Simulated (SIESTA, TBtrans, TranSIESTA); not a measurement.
# 4 layers of MgO(001) between Pt(100) leads as built, then relaxed: current against bias, fitted and tested on a withheld row

System: 4 layers of MgO(001) between Pt(100) leads as built, then relaxed, 12 Pt, 4 O and 4 Mg in the cell. Cell as run: a = 2.807, b = 2.807, c = 32.475 Å, angles 90.0, 90.0, 90.0°, 20 atoms.

Method: PBE, numerical atomic orbitals (DZP), PseudoDojo norm-conserving files converted to PSML; open system by non-equilibrium Green functions (SIESTA 5.4.2, TranSIESTA 5.4.2 and TBtrans 5.4.2). The barrier is strained to the lead's lattice, with one termination and registry; semilocal functionals give it too small a gap. Spin-orbit coupling is left out.

Current through one cell, both spins, from the zero-bias transmission.

The table, with one value held back:

```tsv
bias (V)	current (μA)
0	0.0000
0.15	0.0145
0.3	0.0299
0.45	0.0469
0.6	0.0656
0.75	0.0854
0.9	0.1064
1.05	?
1.2	0.1515
1.35	0.1750
1.5	0.1988
```

Q: Fit the rows given and predict the current at bias = 1.05 V.

**Law.** With a transmission fixed at zero bias and a window split evenly, the current is odd in the bias: the first term is the conductance and the next ones follow the change of the transmission across the window. In symbols, I = c1 V + c3 V³ + c5 V⁵, with current in μA.

**Fit.** Least squares on 9 rows gives c1 = 0.100424, c3 = 0.025144 and c5 = -0.0048805.

```tsv
bias (V)	computed	fit	computed − fit
0.15	0.0145	0.01515	-0.00065
0.3	0.0299	0.03079	-0.00089
0.45	0.0469	0.04739	-0.00049
0.6	0.0656	0.06531	0.00029
0.75	0.0854	0.08477	0.00063
0.9	0.1064	0.10583	0.00057
1.2	0.1515	0.15181	-0.00031
1.35	0.1750	0.17555	-0.00055
1.5	0.1988	0.19844	0.00036
```

In this fit the linear term is a conductance of 0.0013 G₀ (G₀ = 77.48 μS).

**Prediction.** At bias = 1.05 V the law predicts 0.12832 μA. The computed value is 0.1288 μA, 0.00048 above the prediction (0.4 % of it). The row lies between fitted rows, so this is an interpolation. The miss is about equal to the rms residual of the fit, 0.00056.

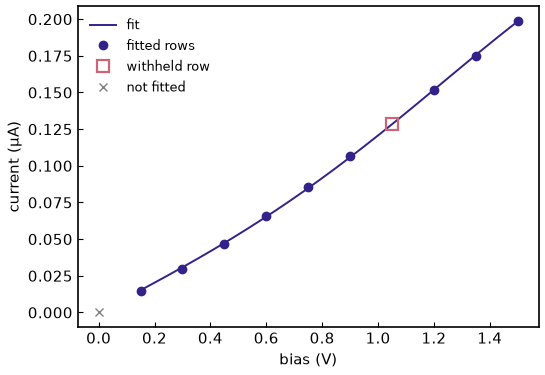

The rows, the fitted law and the withheld row.

Wall times in the study that this comes from, which may hold more runs than are used here (TBtrans, transmission, PBE, MgPt3O, 20 atoms, k-mesh 10×10×2, basis DZP, transverse mesh 18×18): 10 runs, 52 to 58 s each, on 8 MPI ranks of Arm Neoverse V2, shared host.

Each time is that of one step. Some steps read the files of earlier runs, which need not all be listed here.

[Logs are printed without paths, hosts, clocks, repeated set-up lines and the standing remarks that a program may print on its own settings, such as how far it seeks lower states.]

[Hosts, paths, dates, database ids (printed as entryN), source tags and the programs' standing remarks are cut or masked in the printed files.]
